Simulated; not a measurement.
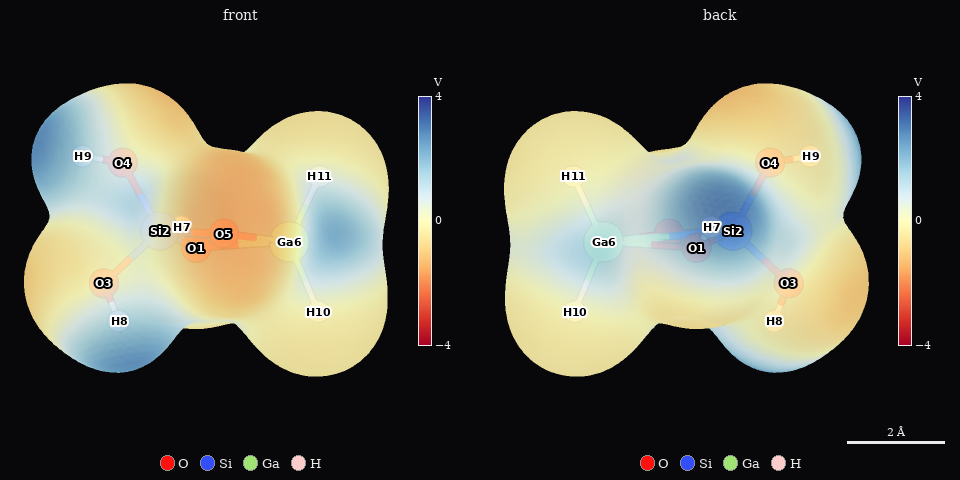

Figure 1: GaH₅O₄Si. The molecular electrostatic potential painted on the density surface at 0.002 e/bohr³, seen from the front and from behind; red is negative and blue positive.

Geometry: PBE0-D4/def2-TZVP.

Computed with an electronic-structure code, RKS PBE0-D4/def2-TZVPP.

Input

```
crystal:
  periodic: [false, false, false]
  atoms:
    - {symbol: O, position_ang: [0.064309, -0.874367, -0.823072]}
    - {symbol: Si, position_ang: [-0.149418, -0.174726, 0.708079]}
    - {symbol: O, position_ang: [0.779746, -0.849549, 1.862915]}
    - {symbol: O, position_ang: [-1.688618, -0.520200, 1.104176]}
    - {symbol: O, position_ang: [0.259201, 1.310098, 0.290927]}
    - {symbol: Ga, position_ang: [0.430674, 1.165799, -1.571123]}
    - {symbol: H, position_ang: [-0.539057, -1.558541, -1.120611]}
    - {symbol: H, position_ang: [1.665309, -0.493050, 1.951292]}
    - {symbol: H, position_ang: [-1.874470, -0.673051, 2.031389]}
    - {symbol: H, position_ang: [1.913434, 1.151630, -2.057877]}
    - {symbol: H, position_ang: [-0.861130, 1.515957, -2.376095]}
basis:
  gaussian: {orbitals: def2-TZVPP}
hamiltonian: {xc: pbe0, dispersion: d4}
output: {orbitals: {seedname: orbitals}}
```

Command:

```sh
dft run in.yaml --threads 2 --pin off --events-out ev --progress --plain --max-ram 32768MiB --backend cuda --devices 0, --max-vram 18GiB
```

Which sites attract a positive test charge, and which a negative one?

A positive charge is drawn to the negative regions and a negative charge to the positive ones. The most negative region (about −1.6 V) lies over O5, the most positive (about +3.1 V) over H7. O5 is a likely acceptor of a hydrogen bond.

Run time: the PBE0-D4/def2-TZVPP single point behind this (11 atoms in its input) took 14 s of wall time on one NVIDIA H100 GPU, with 2 threads of AMD EPYC 7R13. The host and GPU were shared, and the program was a development build.
